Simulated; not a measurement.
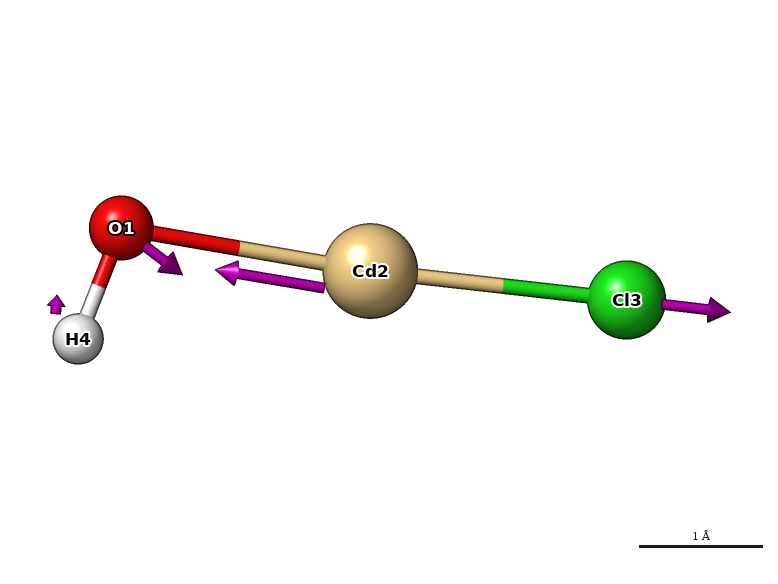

Arrows show the forces on the atoms, 0.2 Å of arrow for 1 eV/Å; forces under a tenth of the largest aren't drawn. Level of theory: PBE0-D4/def2-TZVPP.

On which atom is the force largest, and how large is it?

Answer. On Cd2: 4.60 eV/Å.

Along which bond is the force strongest?

Answer. Cd2–Cl3, now 2.116 Å: the forces push its atoms apart, so a first step downhill lengthens it.

List the force components in the frame of the picture (x right, y up, z towards the viewer), in eV/Å.

```tsv
atom	Fx	Fy	Fz
O1	1.58	−1.21	−0.25
Cd2	−4.49	0.75	0.65
Cl3	2.84	−0.34	−0.35
H4	0.07	0.80	−0.06
```

Timing: the PBE0-D4/def2-TZVPP run behind this (4 atoms in its input) needed 0.75 s of wall time on 4 threads (processor not recorded). The program was a development build.
